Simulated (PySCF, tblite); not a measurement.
# C₆H₃O₄−: metal-cation adducts, part 3 of 4

tblite 0.8.0 and PySCF 2.14.0. Atoms count from 0.

## (16) Optimising the geometry with GFN2-xTB

This step treats C₆H₃KO₄, `O=C([O-])c1cccc(=O)o1.[K+]`.

Job settings and geometry (Å):

```
{"job": {"kind": "relax", "xc": "GFN2-xTB", "basis": "xTB"}, "charge": 0, "multiplicity": 1}
O      2.990000     0.944400     0.148800
C      2.470600    -0.163600     0.017400
O      3.000200    -1.288500    -0.077500
C      0.870100    -0.117900     0.038800
C      0.210300     1.051000     0.205500
C     -1.204900     1.053400     0.201000
C     -1.862000    -0.116300     0.078600
C     -1.137600    -1.355300    -0.048100
O     -1.660700    -2.466600    -0.167800
O      0.210700    -1.288300    -0.053600
H      0.790600     1.950600     0.278800
H     -1.743700     1.981300     0.317000
H     -2.951200    -0.182300     0.111400
K     -3.034700    -4.890600    -0.616800
```

Log:

```text
step      E/eV     max force
  0    -839.18292    1.766
  1    -839.24294    1.091
  2    -839.26453    0.661
  3    -839.28001    0.426
  4    -839.28830    0.432
  5    -839.29711    0.444
  6    -839.31458    0.555
  7    -839.35418    0.768
  8    -839.40127    0.825
  9    -839.44497    0.646
 10    -839.49742    0.740
 11    -839.51671    0.623
 12    -839.54535    0.304
 13    -839.54898    0.144
 14    -839.55201    0.147
 15    -839.55472    0.151
 16    -839.55711    0.125
 17    -839.55878    0.106
 18    -839.56031    0.107
 19    -839.56190    0.117
 20    -839.56358    0.115
 21    -839.56542    0.126
 22    -839.56792    0.175
 23    -839.57187    0.215
 24    -839.57876    0.256
 25    -839.59271    0.406
 26    -839.60945    0.507
 27    -839.62631    0.744
 28    -839.64443    1.001
 29    -839.67045    1.203
 30    -839.71104    1.320
 31    -839.76699    1.365
 32    -839.83455    1.366
 33    -839.91099    1.325
 34    -839.99189    1.396
 35    -840.07497    1.460
 36    -840.16018    1.486
 37    -840.24435    1.479
 38    -840.32252    1.462
 39    -840.26729    1.450
 40    -840.21552    1.410
 41    -840.27567    1.429
 42    -840.34135    1.437
 43    -840.29113    1.422
 44    -840.23176    1.342
 45    -840.28151    1.378
 46    -840.34502    1.404
 47    -840.30035    1.377
 48    -839.99334    3.379
 49    -840.10390    2.944
 50    -840.19253    2.676
 51    -840.28908    2.377
 52    -840.38066    2.198
 53    -840.36171    3.501
 54    -840.38148    3.730
 55    -840.34505    3.730
 56    -840.36587    3.720
 57    -840.35142    3.847
 58    -840.40219    4.133
 59    -840.44793    4.387
 60    -840.57236    3.702
 61    -840.67378    1.909
 62    -840.74548    0.773
 63    -840.78870    0.529
 64    -840.79658    0.440
 65    -840.80105    0.246
 66    -840.80907    0.216
 67    -840.81033    0.190
 68    -840.81216    0.076
 69    -840.81342    0.102
 70    -840.81528    0.137
 71    -840.81726    0.166
 72    -840.81975    0.144
 73    -840.82193    0.096
 74    -840.82342    0.093
 75    -840.82441    0.085
 76    -840.82537    0.081
 77    -840.82637    0.078
 78    -840.82710    0.058
 79    -840.82743    0.038
 80    -840.82759    0.034
 81    -840.82772    0.029
 82    -840.82785    0.025
 83    -840.82796    0.026
 84    -840.82803    0.022
 85    -840.82810    0.019
 86    -840.82818    0.020
 87    -840.82827    0.033
 88    -840.82835    0.032
 89    -840.82841    0.019
 90    -840.82845    0.014
 91    -840.82848    0.013
 92    -840.82849    0.015
 93    -840.82851    0.011
 94    -840.82852    0.010
 95    -840.82854    0.014
 96    -840.82857    0.018
 97    -840.82861    0.022
 98    -840.82867    0.025
 99    -840.82877    0.029
100    -840.82887    0.026
101    -840.82893    0.019
102    -840.82895    0.011
103    -840.82897    0.009
```

The steps of the relaxation: (not every step is listed)

```csv
step,energy from step 0 (eV),largest force (eV/Å)
0,0.0000,1.7657
1,-0.0600,1.0909
2,-0.0816,0.6612
3,-0.0971,0.4261
4,-0.1054,0.4320
5,-0.1142,0.4437
6,-0.1317,0.5554
7,-0.1713,0.7677
8,-0.2183,0.8253
17,-0.3759,0.1064
26,-0.4265,0.5071
35,-0.8921,1.4597
44,-1.0488,1.3423
53,-1.1788,3.5006
62,-1.5626,0.7729
71,-1.6343,0.1665
80,-1.6447,0.0337
89,-1.6455,0.0191
98,-1.6458,0.0253
99,-1.6458,0.0287
100,-1.6460,0.0263
101,-1.6460,0.0191
102,-1.6460,0.0110
103,-1.6461,0.0085
```

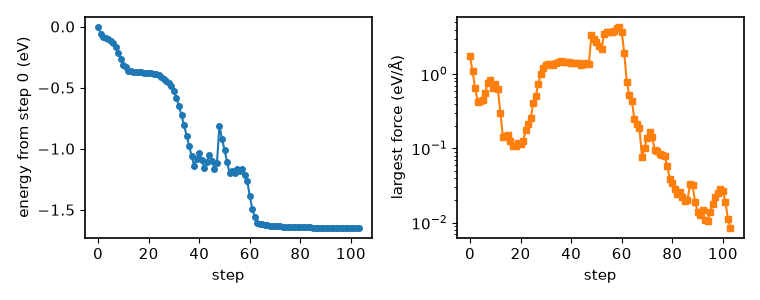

Energy and largest force along the relaxation.

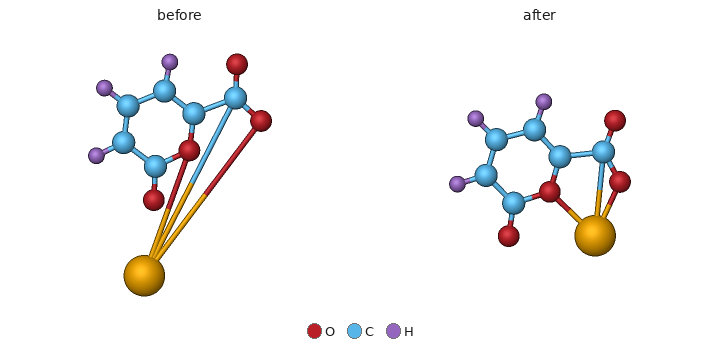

The geometry before (left) and after (right).

Close pairs (by a distance rule), those that changed most:

```csv
bond,before (Å),after (Å),change (Å)
O2–K13,7.049,2.162,-4.887
C1–K13,7.284,3.079,-4.205
C3–K13,6.201,3.161,-3.041
O9–K13,4.881,2.292,-2.589
C7–K13,4.052,3.171,-0.881
O8–K13,2.822,3.113,+0.291
C1–C3,1.601,1.574,-0.027
O0–C1,1.231,1.214,-0.017
```

The next job starts from the end point, and lists it.

## (17) Vibrational analysis with GFN2-xTB

Job settings and geometry (Å):

```
{"job": {"kind": "ir", "xc": "GFN2-xTB", "basis": "xTB"}, "charge": 0, "multiplicity": 1}
O      2.908427     0.146968     0.056987
C      2.089446    -0.744586    -0.028260
O      2.222236    -1.978768    -0.142991
C      0.578317    -0.307160     0.016789
C      0.108486     0.953820     0.194633
C     -1.292428     1.147868     0.231255
C     -2.135000     0.089301     0.093454
C     -1.608098    -1.231597    -0.093996
O     -2.232333    -2.269579    -0.227730
O     -0.248700    -1.348343    -0.126208
H      0.807183     1.765856     0.302189
H     -1.688826     2.143768     0.372633
H     -3.207946     0.191364     0.119740
K      0.646988    -3.447550    -0.334775
```

Log:

```text
mode    cm-1     km/mol
  1      36.9      9.21
  2      48.9     15.78
  3      83.7     19.99
  4      95.4     14.17
  5     141.6      9.11
  6     161.1      1.90
  7     210.8     14.46
  8     332.0      1.32
  9     340.7      9.73
 10     426.9      4.18
 11     477.9      5.56
 12     494.1      1.08
 13     568.3      3.64
 14     630.8     19.52
 15     690.5     27.74
 16     714.0    181.10
 17     737.6     46.28
 18     798.6     42.57
 19     873.7      0.09
 20     889.1     78.66
 21     933.4      0.02
 22     956.0      0.06
 23    1053.4     12.17
 24    1086.0     28.84
 25    1138.4    112.20
 26    1159.7      0.71
 27    1275.2    355.27
 28    1290.3      5.59
 29    1369.8      1.61
 30    1500.4    160.71
 31    1600.0     11.54
 32    1702.0    669.96
 33    1811.5    537.37
 34    3070.5     17.25
 35    3112.4      4.53
 36    3131.6      0.19
ZPE 209.007  H(298)-E 238.914  G(298)-E 113.073 kJ/mol  S 422.07 J/(mol K)
```

The strongest bands and the atoms that carry them (share of the mass-weighted mode):

```csv
cm⁻¹,km/mol,atoms
714,181.1,"C1 41 %, O2 22 %, O0 19 %"
738,46.3,"C1 61 %, C3 21 %"
889,78.7,"O9 37 %, C6 19 %, C3 14 %"
1138,112.2,"H11 38 %, C3 20 %, C7 20 %"
1275,355.3,"O2 39 %, C1 27 %, O0 27 %"
1500,160.7,"C4 32 %, C5 26 %, C3 21 %, C6 14 %"
1702,670.0,"C7 60 %, O8 29 %"
1812,537.4,"C1 69 %, O0 22 %"
```

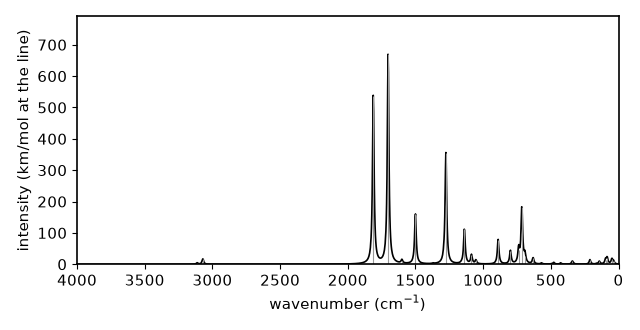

The infrared spectrum from these modes, unscaled. Lines are broadened to a width of 14 cm⁻¹ (Lorentzian).

## (18) Single point (C₆H₃KO₄): wB97X-D3(BJ)/ma-def2-SVP

Geometry: GFN2-xTB.

Settings changed since step 17:

```diff
@@ -1,2 +1,2 @@
-{"job": {"kind": "ir", "xc": "GFN2-xTB", "basis": "xTB"}, "charge": 0, "multiplicity": 1}
+{"job": {"kind": "sp", "xc": "wB97X", "basis": "ma-def2-SVP", "d3": "d3bj", "grid": 2}, "charge": 0, "multiplicity": 1}
 O      2.908427     0.146968     0.056987
```

Log:

```text
coarse grid: 15136 points
cycle   1  E = -1130.5234692396  dE =  2.775e+00  |g| = 1.397e+00  |ddm| = 7.508e+00
cycle   2  E = -1130.3329362417  dE =  1.905e-01  |g| = 1.811e+00  |ddm| = 9.325e+00
cycle   3  E = -1130.9194472555  dE = -5.865e-01  |g| = 1.627e-01  |ddm| = 6.162e+00
cycle   4  E = -1130.9233194555  dE = -3.872e-03  |g| = 9.852e-02  |ddm| = 5.792e-01
cycle   5  E = -1130.9251805389  dE = -1.861e-03  |g| = 1.438e-02  |ddm| = 3.193e-01
cycle   6  E = -1130.9252463422  dE = -6.580e-05  |g| = 6.214e-03  |ddm| = 5.852e-02
cycle   7  E = -1130.9252604876  dE = -1.415e-05  |g| = 2.564e-03  |ddm| = 3.572e-02
cycle   8  E = -1130.9252631987  dE = -2.711e-06  |g| = 1.498e-03  |ddm| = 1.647e-02
final grid: 140880 points
cycle   9  E = -1131.0212574758  dE = -4.488e-05  |g| = 9.110e-03  |ddm| = 1.472e-01
cycle  10  E = -1131.0212527614  dE =  4.714e-06  |g| = 1.076e-02  |ddm| = 2.897e-02
cycle  11  E = -1131.0212729842  dE = -2.022e-05  |g| = 7.461e-04  |ddm| = 2.468e-02
cycle  12  E = -1131.0212730790  dE = -9.479e-08  |g| = 5.060e-04  |ddm| = 1.763e-03
cycle  13  E = -1131.0212731388  dE = -5.981e-08  |g| = 8.617e-05  |ddm| = 2.610e-03
cycle  14  E = -1131.0212731436  dE = -4.755e-09  |g| = 3.896e-05  |ddm| = 6.391e-04
converged SCF energy = -1131.0212731436
```

Wall time 37 s (1 thread of Intel Xeon at 2.70GHz, shared host); peak memory 0.86 GiB.

## (19) Optimising the geometry with GFN2-xTB

This step treats C₆H₃NaO₄, `O=C([O-])c1cccc(=O)o1.[Na+]`.

Job settings and geometry (Å):

```
{"job": {"kind": "relax", "xc": "GFN2-xTB", "basis": "xTB"}, "charge": 0, "multiplicity": 1}
O      2.990000     0.944400     0.148800
C      2.470600    -0.163600     0.017400
O      3.000200    -1.288500    -0.077500
C      0.870100    -0.117900     0.038800
C      0.210300     1.051000     0.205500
C     -1.204900     1.053400     0.201000
C     -1.862000    -0.116300     0.078600
C     -1.137600    -1.355300    -0.048100
O     -1.660700    -2.466600    -0.167800
O      0.210700    -1.288300    -0.053600
H      0.790600     1.950600     0.278800
H     -1.743700     1.981300     0.317000
H     -2.951200    -0.182300     0.111400
Na     4.896300     2.450400     0.038700
```

Log:

```text
step      E/eV     max force
  0    -840.01768    3.145
  1    -840.04739    3.979
  2    -840.16180    0.906
  3    -840.18355    0.907
  4    -840.26750    1.307
  5    -840.36509    1.669
  6    -840.45571    1.195
  7    -840.53978    0.943
  8    -840.61527    0.696
  9    -840.64076    0.787
 10    -840.66327    0.477
 11    -840.67875    0.375
 12    -840.68657    0.328
 13    -840.69895    0.329
 14    -840.71363    0.432
 15    -840.73536    0.586
 16    -840.77624    0.873
 17    -840.82590    1.056
 18    -840.90647    1.360
 19    -841.02200    1.242
 20    -841.10470    0.665
 21    -841.11991    0.746
 22    -841.18280    0.445
 23    -841.20368    0.308
 24    -841.22424    0.488
 25    -841.23778    0.475
 26    -841.25669    0.410
 27    -841.27658    0.339
 28    -841.29562    0.376
 29    -841.31104    0.407
 30    -841.32819    0.317
 31    -841.34513    0.331
 32    -841.35628    0.259
 33    -841.36159    0.181
 34    -841.36472    0.148
 35    -841.36717    0.117
 36    -841.36889    0.101
 37    -841.36969    0.067
 38    -841.36998    0.048
 39    -841.37015    0.044
 40    -841.37029    0.033
 41    -841.37039    0.032
 42    -841.37047    0.021
 43    -841.37052    0.016
 44    -841.37055    0.014
 45    -841.37057    0.015
 46    -841.37060    0.016
 47    -841.37065    0.017
 48    -841.37072    0.022
 49    -841.37080    0.023
 50    -841.37085    0.018
 51    -841.37089    0.013
 52    -841.37091    0.012
 53    -841.37093    0.010
 54    -841.37095    0.008
```

Along the way: (not every step is listed)

```csv
step,energy from step 0 (eV),largest force (eV/Å)
0,0.0000,3.1447
1,-0.0297,3.9787
2,-0.1441,0.9059
3,-0.1659,0.9074
4,-0.2498,1.3072
5,-0.3474,1.6686
6,-0.4380,1.1950
7,-0.5221,0.9427
8,-0.5976,0.6961
12,-0.6689,0.3278
16,-0.7586,0.8731
20,-1.0870,0.6646
24,-1.2066,0.4884
28,-1.2779,0.3762
32,-1.3386,0.2588
36,-1.3512,0.1014
40,-1.3526,0.0329
44,-1.3529,0.0136
48,-1.3530,0.0222
49,-1.3531,0.0234
50,-1.3532,0.0182
51,-1.3532,0.0133
52,-1.3532,0.0124
53,-1.3533,0.0102
54,-1.3533,0.0081
```

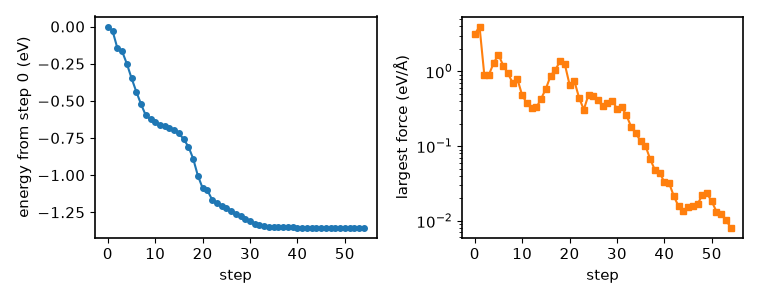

Energy and force, step by step.

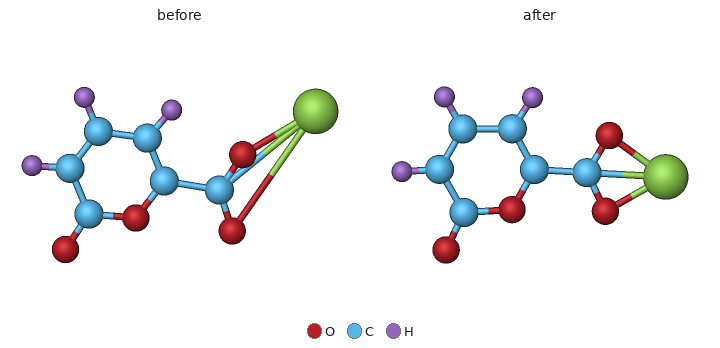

The geometry before (left) and after (right).

Distances of close pairs at the start and the end, largest changes first:

```csv
bond,before (Å),after (Å),change (Å)
O2–Na13,4.194,1.992,-2.202
C1–Na13,3.566,2.266,-1.301
O0–Na13,2.432,2.024,-0.408
C1–C3,1.601,1.512,-0.090
C7–O9,1.350,1.381,+0.031
C7–O8,1.234,1.205,-0.029
O0–C1,1.231,1.249,+0.018
C3–O9,1.347,1.331,-0.016
```

The final coordinates are the input of the step that follows.

## (20) Vibrational analysis with GFN2-xTB

Job settings and geometry (Å):

```
{"job": {"kind": "ir", "xc": "GFN2-xTB", "basis": "xTB"}, "charge": 0, "multiplicity": 1}
O      2.890640     1.421307     0.096018
C      2.404492     0.272644     0.035867
O      3.082251    -0.763658    -0.041723
C      0.897330     0.159827     0.060491
C      0.102152     1.248627     0.203385
C     -1.302909     1.053702     0.220919
C     -1.802179    -0.196788     0.095957
C     -0.929926    -1.345024    -0.055168
O     -1.286426    -2.489705    -0.172353
O      0.424594    -1.077884    -0.062966
H      0.552490     2.220656     0.297833
H     -1.956499     1.906184     0.334559
H     -2.859498    -0.407070     0.102181
Na     4.662249     0.449481    -0.025853
```

Log:

```text
mode    cm-1     km/mol
  1      25.9      0.56
  2      58.9     35.77
  3     101.3     10.06
  4     139.8     22.95
  5     156.0      0.26
  6     224.5     20.26
  7     253.7     12.62
  8     356.5     13.80
  9     400.2     17.70
 10     421.0      5.89
 11     488.1      2.14
 12     498.7     18.64
 13     555.3      5.19
 14     644.6     16.20
 15     689.3     16.24
 16     733.2     58.89
 17     782.2     13.76
 18     803.6     38.94
 19     873.1      0.75
 20     884.6     84.05
 21     930.1      0.03
 22     971.8      5.90
 23    1041.0      9.79
 24    1085.9     15.04
 25    1149.7     48.96
 26    1163.5      1.99
 27    1304.0     35.73
 28    1361.1    283.69
 29    1373.6     26.13
 30    1521.7     98.79
 31    1627.9     17.62
 32    1665.6    528.76
 33    1753.6    775.60
 34    3078.6     22.10
 35    3116.6      6.51
 36    3140.8      0.34
ZPE 211.596  H(298)-E 240.388  G(298)-E 117.535 kJ/mol  S 412.05 J/(mol K)
```

The strongest bands and the atoms that carry them (share of the mass-weighted mode):

```csv
cm⁻¹,km/mol,atoms
733,58.9,"C1 57 %, C3 25 %"
804,38.9,"H10 28 %, H12 22 %, H11 14 %, C7 14 %"
885,84.0,"O9 47 %, C6 21 %"
1150,49.0,"C3 25 %, H12 23 %, H10 14 %, C7 13 %"
1361,283.7,"C1 48 %, O0 25 %, O2 21 %"
1522,98.8,"C4 29 %, C5 25 %, C3 25 %, C6 17 %"
1666,528.8,"C1 68 %, O2 18 %, O0 14 %"
1754,775.6,"C7 62 %, O8 34 %"
```

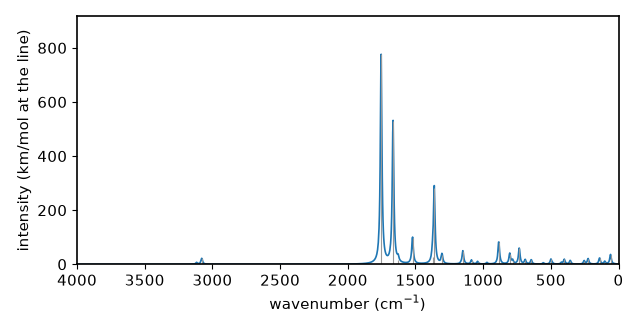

The infrared spectrum from these modes, unscaled. Lines are broadened to a width of 14 cm⁻¹ (Lorentzian).

## (21) Single point (C₆H₃NaO₄): wB97X-D3(BJ)/ma-def2-SVP

Geometry: GFN2-xTB.

Settings changed since step 20:

```diff
@@ -1,2 +1,2 @@
-{"job": {"kind": "ir", "xc": "GFN2-xTB", "basis": "xTB"}, "charge": 0, "multiplicity": 1}
+{"job": {"kind": "sp", "xc": "wB97X", "basis": "ma-def2-SVP", "d3": "d3bj", "grid": 2}, "charge": 0, "multiplicity": 1}
 O      2.890640     1.421307     0.096018
```

Log:

```text
coarse grid: 14344 points
cycle   1  E = -692.9228255986  dE =  2.740e+00  |g| = 1.373e+00  |ddm| = 8.295e+00
cycle   2  E = -692.7243811111  dE =  1.984e-01  |g| = 1.798e+00  |ddm| = 1.655e+01
cycle   3  E = -693.3035105426  dE = -5.791e-01  |g| = 1.720e-01  |ddm| = 1.114e+01
cycle   4  E = -693.3079305119  dE = -4.420e-03  |g| = 9.780e-02  |ddm| = 6.909e-01
cycle   5  E = -693.3097734946  dE = -1.843e-03  |g| = 1.396e-02  |ddm| = 5.129e-01
cycle   6  E = -693.3098464600  dE = -7.297e-05  |g| = 6.065e-03  |ddm| = 1.129e-01
cycle   7  E = -693.3098628789  dE = -1.642e-05  |g| = 2.538e-03  |ddm| = 5.793e-02
cycle   8  E = -693.3098663983  dE = -3.519e-06  |g| = 1.427e-03  |ddm| = 3.675e-02
final grid: 139512 points
cycle   9  E = -693.4233593329  dE = -3.691e-05  |g| = 8.586e-03  |ddm| = 1.484e-01
cycle  10  E = -693.4233556661  dE =  3.667e-06  |g| = 9.969e-03  |ddm| = 6.202e-02
cycle  11  E = -693.4233730235  dE = -1.736e-05  |g| = 5.304e-04  |ddm| = 4.186e-02
cycle  12  E = -693.4233730696  dE = -4.606e-08  |g| = 4.211e-04  |ddm| = 2.680e-03
cycle  13  E = -693.4233731068  dE = -3.720e-08  |g| = 7.632e-05  |ddm| = 2.346e-03
cycle  14  E = -693.4233731096  dE = -2.809e-09  |g| = 3.356e-05  |ddm| = 4.029e-04
converged SCF energy = -693.4233731096
```

Wall time 32 s (1 thread of Intel Xeon at 2.70GHz, shared host); peak memory 0.83 GiB.

[end of part 3 of 4]
